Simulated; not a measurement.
# Run report: SiAsNH$_{5}$ (charge +1), nudged elastic band (part 1 of 2)

System: SiAsNH$_{5}$, charge +1.
Method: RKS PBE0-D4/def2-SVP.

The run did not end well. It belongs to a series of runs on one base structure; here: band between the two ends.

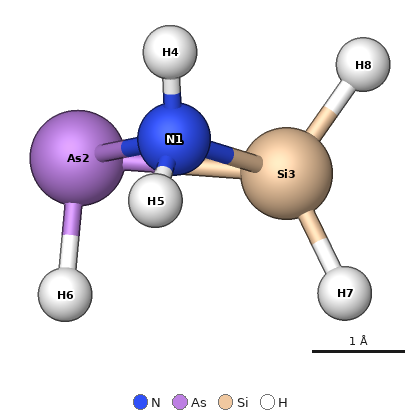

*The starting structure (ball-and-stick view, seen at a tilt; atoms are numbered from 1 in the order of the input).*

What the run reported:

| quantity | value |
| --- | --- |
| outcome | not converged |
| barrier, forward (band not converged) | 1.991 eV |
| barrier, backward | 1.991 eV |
| hardware | 1 thread of Intel Xeon @ 2.50GHz (Skylake/Cascade Lake), 189 GiB of memory available, shared host |
| wall time | 29 min |
| peak memory | 0.2 GiB |

What went wrong:

The run did not converge: “NEB band did not converge after 27 iterations: max|band force component| = 9.39e-2 eV/Å (threshold 5.0e-2); raise `neb.max_iterations` in a new run, which can start from the last band evaluated (`neb.initial_path`, with `crystal.atoms` and `neb.final_atoms` set to its first and last images), add images, or start from endpoints closer to local minima …” Its last values are not results.

Input:
```yaml
crystal:
  periodic: [false, false, false]
  atoms:
    - { symbol: "N", position_ang: [-0.562449, 0.281861, -0.650974] }
    - { symbol: As, position_ang: [-0.676956, 0.860424, 1.31031] }
    - { symbol: Si, position_ang: [0.506744, -0.879776, 0.320688] }
    - { symbol: H, position_ang: [-1.454536, -0.052795, -1.027442] }
    - { symbol: H, position_ang: [-0.156106, 0.957079, -1.304592] }
    - { symbol: H, position_ang: [0.526115, 1.773518, 1.091247] }
    - { symbol: H, position_ang: [1.924669, -0.717239, -0.059703] }
    - { symbol: H, position_ang: [-0.107471, -2.223063, 0.320466] }
total_charge: 1
basis:
  gaussian: { orbitals: def2-SVP }
hamiltonian:
  xc: pbe0
  dispersion: d4
neb:
  order_check: false
  images: 9
  f_tol: 0.05
  max_iterations: 27
  final_atoms:
    - { symbol: "N", position_ang: [-0.56230459, 0.28146824, -0.65165796] }
    - { symbol: As, position_ang: [-0.67768208, 0.86033455, 1.31028378] }
    - { symbol: Si, position_ang: [0.5022464, -0.88237063, 0.32239461] }
    - { symbol: H, position_ang: [-0.14366428, 0.95311797, -1.30144351] }
    - { symbol: H, position_ang: [-1.45609566, -0.04300694, -1.03292202] }
    - { symbol: H, position_ang: [0.52794274, 1.77064718, 1.0918505] }
    - { symbol: H, position_ang: [1.91781506, -0.71259841, -0.06406457] }
    - { symbol: H, position_ang: [-0.10824759, -2.22758295, 0.32555916] }
  initial_path:
    images:
      - { positions_ang: [[-0.562449, 0.281861, -0.650974], [-0.676956, 0.860424, 1.31031], [0.506744, -0.879776, 0.320688], [-1.454536, -0.052795, -1.027442], [-0.156106, 0.957079, -1.304592], [0.526115, 1.773518, 1.091247], [1.924669, -0.717239, -0.059703], [-0.107471, -2.223063, 0.320466]] }
      - { positions_ang: [[-0.69165691, 0.34742945, -0.68216865], [-0.69531516, 0.80138625, 1.24305459], [0.58571475, -0.92985042, 0.38364045], [-1.50258437, 0.25004498, -1.03602512], [-0.20806628, 0.87010421, -1.33029056], [0.48345306, 1.73947906, 1.04768937], [2.0032723, -0.78790078, -0.00191873], [0.0251926, -2.29068374, 0.37601865]] }
      - { positions_ang: [[-0.82086481, 0.4129979, -0.71336331], [-0.71367432, 0.7423485, 1.17579918], [0.66468551, -0.97992485, 0.4465929], [-1.55063274, 0.55288496, -1.04460823], [-0.26002655, 0.78312942, -1.35598912], [0.44079111, 1.70544012, 1.00413174], [2.0818756, -0.85856256, 0.05586553], [0.1578562, -2.35830449, 0.43157131]] }
      - { positions_ang: [[-0.95007272, 0.47856635, -0.74455796], [-0.73203348, 0.68331074, 1.10854377], [0.74365626, -1.02999927, 0.50954535], [-1.5986811, 0.85572494, -1.05319135], [-0.31198683, 0.69615463, -1.38168768], [0.39812917, 1.67140118, 0.96057411], [2.1604789, -0.92922434, 0.1136498], [0.2905198, -2.42592523, 0.48712396]] }
      - { positions_ang: [[-1.07928063, 0.5441348, -0.77575262], [-0.75039264, 0.62427299, 1.04128837], [0.82262701, -1.08007369, 0.5724978], [-1.64672947, 1.15856492, -1.06177446], [-0.36394711, 0.60917984, -1.40738624], [0.35546723, 1.63736224, 0.91701649], [2.23908221, -0.99988613, 0.17143407], [0.4231834, -2.49354597, 0.54267661]] }
      - { positions_ang: [[-1.20848853, 0.60970325, -0.80694727], [-0.76875179, 0.56523524, 0.97403296], [0.90159776, -1.13014812, 0.63545025], [-1.69477784, 1.4614049, -1.07035758], [-0.41590739, 0.52220505, -1.4330848], [0.31280528, 1.6033233, 0.87345886], [2.31768551, -1.07054791, 0.22921833], [0.555847, -2.56116671, 0.59822926]] }
      - { positions_ang: [[-1.07925174, 0.54405625, -0.77588941], [-0.75053785, 0.6242551, 1.04128312], [0.82172749, -1.08059262, 0.57283912], [-1.38455513, 1.35974751, -1.11657476], [-0.62394504, 0.40916265, -1.35305225], [0.35583277, 1.63678807, 0.91713719], [2.23771142, -0.99895801, 0.17056175], [0.42302808, -2.49444996, 0.54369524]] }
      - { positions_ang: [[-0.95001495, 0.47840925, -0.74483155], [-0.73232391, 0.68327496, 1.10853329], [0.74185722, -1.03103712, 0.51022799], [-1.07433242, 1.25809013, -1.16279195], [-0.8319827, 0.29612025, -1.27301969], [0.39886027, 1.67025285, 0.96081552], [2.15773733, -0.92736811, 0.11190517], [0.29020916, -2.42773321, 0.48916122]] }
      - { positions_ang: [[-0.82077816, 0.41276225, -0.71377369], [-0.71410997, 0.74229483, 1.17578345], [0.66198695, -0.98148163, 0.44761686], [-0.7641097, 1.15643274, -1.20900914], [-1.04002035, 0.18307785, -1.19298713], [0.44188776, 1.70371763, 1.00449385], [2.07776324, -0.85577821, 0.05324859], [0.15739024, -2.36101646, 0.4346272]] }
      - { positions_ang: [[-0.69154138, 0.34711525, -0.68271582], [-0.69589602, 0.80131469, 1.24303361], [0.58211667, -0.93192613, 0.38500574], [-0.45388699, 1.05477535, -1.25522632], [-1.24805801, 0.07003546, -1.11295457], [0.48491525, 1.7371824, 1.04817218], [1.99778915, -0.78418831, -0.00540799], [0.02457133, -2.2942997, 0.38009318]] }
      - { positions_ang: [[-0.56230459, 0.28146824, -0.65165796], [-0.67768208, 0.86033455, 1.31028378], [0.5022464, -0.88237063, 0.32239461], [-0.14366428, 0.95311797, -1.30144351], [-1.45609566, -0.04300694, -1.03292202], [0.52794274, 1.77064718, 1.0918505], [1.91781506, -0.71259841, -0.06406457], [-0.10824759, -2.22758295, 0.32555916]] }
```

Command:
```bash
dft run input.yaml --threads 1 --pin off --max-ram 2048MiB --backend cpu --events-out ev --progress --plain --runs-dir out
```

Log:
```
Engine: dft, x86_64-unknown-linux-gnu
Functional definition: PBE0
  parameter a = 0.25
  parameter kappa = 0.804
  parameter beta = 0.06672455060314922
  exchange = (1 - a)*pbe_x(kappa = kappa, mu = beta*pi^2/3) + a*exact_x
  correlation = pbe_c(beta = beta)
930 factors; integrals over basis functions are off by at most 5.4e-4 eV
mean field evaluation 1: about -70250.1139 eV, gradient 6.8e1 eV
mean field evaluation 2: about -70227.3857 eV, gradient 1.1e2 eV
mean field evaluation 4: about -70259.7896 eV, gradient 4.8e0 eV
mean field evaluation 8: about -70259.8459 eV, gradient 4.5e-2 eV
mean field -70259.84588085 eV, -2582.0017122874 hartree, gradient 2.9e-5 eV, S^2 0.000000; 0 other end points of the search recorded, 0 dependent functions left out
the calculation of the forces begins
reference -70259.84590424 eV, -2582.0017131467 hartree; 29, 29 occupied and 60, 60 virtual orbitals, 930 factors
930 factors; integrals over basis functions are off by at most 5.3e-4 eV
mean field evaluation 16: about -70250.1073 eV, gradient 6.8e1 eV
mean field -70259.84590291 eV, -2582.0017130978 hartree, gradient 2.9e-5 eV, S^2 0.000000; 0 other end points of the search recorded, 0 dependent functions left out
[... from here on the field's lines of each further geometry are left out, up to the last ...]
NEB iter   1: max|band force component| = 1.009e2 eV/Å  barrier→ = 18.0111 eV  barrier← = 18.0111 eV  Δτ_max = 0.2000 Å  (285 SCF iters)
NEB iter   2: max|band force component| = 6.896e1 eV/Å  barrier→ = 13.1187 eV  barrier← = 13.1187 eV  Δτ_max = 0.2000 Å  (269 SCF iters)
NEB iter   3: max|band force component| = 2.514e1 eV/Å  barrier→ = 5.3391 eV  barrier← = 5.3391 eV  Δτ_max = 0.1992 Å  (248 SCF iters)
NEB iter   4: max|band force component| = 1.068e1 eV/Å  barrier→ = 3.0062 eV  barrier← = 3.0062 eV  Δτ_max = 0.2000 Å  (255 SCF iters)
NEB iter   5: max|band force component| = 4.592e0 eV/Å  barrier→ = 2.4243 eV  barrier← = 2.4243 eV  Δτ_max = 0.1991 Å  (241 SCF iters)
NEB iter   6: max|band force component| = 2.342e0 eV/Å  barrier→ = 2.4720 eV  barrier← = 2.4720 eV  Δτ_max = 0.1787 Å  (252 SCF iters)
NEB iter   7: max|band force component| = 1.667e0 eV/Å  barrier→ = 2.4343 eV  barrier← = 2.4344 eV  Δτ_max = 0.1981 Å  (261 SCF iters)
NEB iter   8: max|band force component| = 1.226e0 eV/Å  barrier→ = 2.4211 eV  barrier← = 2.4212 eV  Δτ_max = 0.1982 Å  (257 SCF iters)
NEB iter   9: max|band force component| = 9.202e-1 eV/Å  barrier→ = 2.3784 eV  barrier← = 2.3785 eV  Δτ_max = 0.1995 Å  (257 SCF iters)
NEB iter  10: max|band force component| = 9.040e-1 eV/Å  barrier→ = 2.3181 eV  barrier← = 2.3181 eV  Δτ_max = 0.1006 Å  (257 SCF iters)
NEB iter  11: max|band force component| = 7.634e-1 eV/Å  barrier→ = 2.2504 eV  barrier← = 2.2504 eV  Δτ_max = 0.0996 Å  (248 SCF iters)
NEB iter  12: max|band force component| = 5.710e-1 eV/Å  barrier→ = 2.1863 eV  barrier← = 2.1863 eV  Δτ_max = 0.0996 Å  (244 SCF iters)
NEB iter  13: max|band force component| = 4.039e-1 eV/Å  barrier→ = 2.1433 eV  barrier← = 2.1433 eV  CI = image 6  Δτ_max = 0.1000 Å  (248 SCF iters)
NEB iter  14: max|band force component| = 1.981e-1 eV/Å  barrier→ = 2.1312 eV  barrier← = 2.1312 eV  CI = image 6  Δτ_max = 0.1959 Å  (244 SCF iters)
NEB iter  15: max|band force component| = 3.065e-1 eV/Å  barrier→ = 2.0602 eV  barrier← = 2.0603 eV  CI = image 6  Δτ_max = 0.0992 Å  (249 SCF iters)
NEB iter  16: max|band force component| = 3.383e-1 eV/Å  barrier→ = 2.0315 eV  barrier← = 2.0315 eV  CI = image 6  Δτ_max = 0.0499 Å  (237 SCF iters)
NEB iter  17: max|band force component| = 3.240e-1 eV/Å  barrier→ = 2.0251 eV  barrier← = 2.0251 eV  CI = image 6  Δτ_max = 0.0498 Å  (231 SCF iters)
NEB iter  18: max|band force component| = 2.362e-1 eV/Å  barrier→ = 2.0204 eV  barrier← = 2.0204 eV  CI = image 6  Δτ_max = 0.0996 Å  (238 SCF iters)
NEB iter  19: max|band force component| = 2.571e-1 eV/Å  barrier→ = 2.0103 eV  barrier← = 2.0104 eV  CI = image 6  Δτ_max = 0.0512 Å  (247 SCF iters)
NEB iter  20: max|band force component| = 2.486e-1 eV/Å  barrier→ = 2.0067 eV  barrier← = 2.0067 eV  CI = image 6  Δτ_max = 0.0504 Å  (238 SCF iters)
NEB iter  21: max|band force component| = 1.804e-1 eV/Å  barrier→ = 2.0021 eV  barrier← = 2.0021 eV  CI = image 6  Δτ_max = 0.0512 Å  (239 SCF iters)
NEB iter  22: max|band force component| = 1.167e-1 eV/Å  barrier→ = 1.9970 eV  barrier← = 1.9971 eV  CI = image 6  Δτ_max = 0.1031 Å  (235 SCF iters)
NEB iter  23: max|band force component| = 1.963e-1 eV/Å  barrier→ = 1.9945 eV  barrier← = 1.9946 eV  CI = image 6  Δτ_max = 0.0499 Å  (235 SCF iters)
NEB iter  24: max|band force component| = 1.240e-1 eV/Å  barrier→ = 1.9934 eV  barrier← = 1.9934 eV  CI = image 6  Δτ_max = 0.0499 Å  (220 SCF iters)
NEB iter  25: max|band force component| = 8.555e-2 eV/Å  barrier→ = 1.9926 eV  barrier← = 1.9926 eV  CI = image 6  Δτ_max = 0.0499 Å  (219 SCF iters)
NEB iter  26: max|band force component| = 7.175e-2 eV/Å  barrier→ = 1.9919 eV  barrier← = 1.9919 eV  CI = image 6  Δτ_max = 0.0995 Å  (221 SCF iters)
the calculation of the forces begins
reference -70258.02157060 eV, -2581.9346701223 hartree; 29, 29 occupied and 60, 60 virtual orbitals, 930 factors
these checks for a lower state are left out or cut short: starts, cluster_reference, orbital_swaps, neighbouring_geometries, increment
930 factors; integrals over basis functions are off by at most 6.6e-4 eV
mean field -70258.78394459 eV, -2581.9626868494 hartree, gradient 5.4e-5 eV, S^2 0.000000; 0 other end points of the search recorded, 0 dependent functions left out
the calculation of the forces begins
reference -70258.78396791 eV, -2581.9626877063 hartree; 29, 29 occupied and 60, 60 virtual orbitals, 930 factors
NEB iter  27: max|band force component| = 9.391e-2 eV/Å  barrier→ = 1.9914 eV  barrier← = 1.9914 eV  CI = image 6  Δτ_max = 0.0495 Å  (210 SCF iters)
```

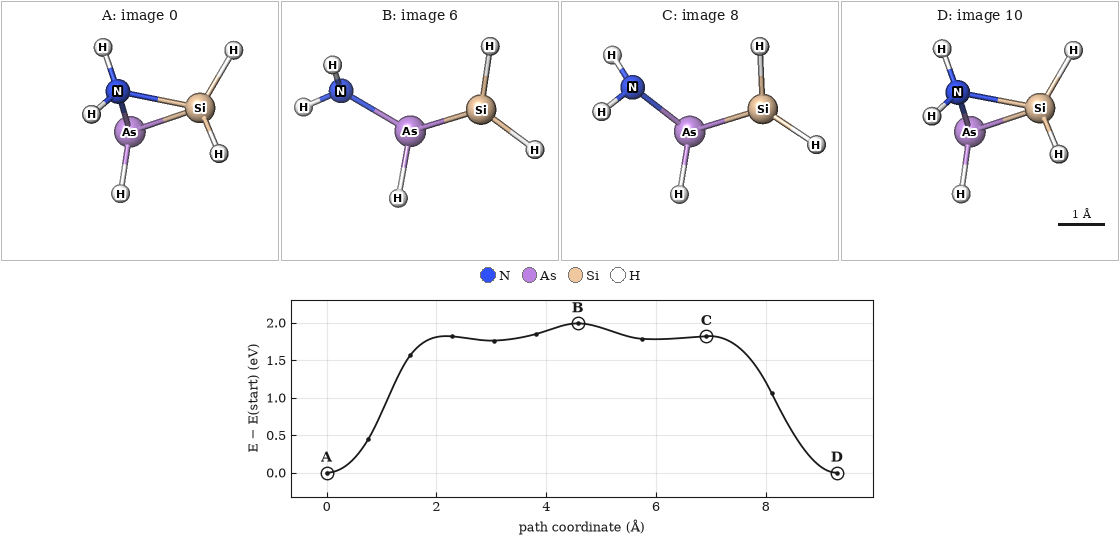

*Images of the last band (counted from 0; ball-and-stick, seen at a tilt) above the energy along the path; the line is a cubic interpolation that uses the forces.*

The highest image is number 6, 1.991 eV above the start and 1.991 eV above the end (the climbing image); start and end have the same energy. A further maximum stands at image 3, 1.818 eV from the start. A further maximum stands at image 8, 1.821 eV from the start. The path is 9.30 Å long. The band had not converged after 27 iterations.
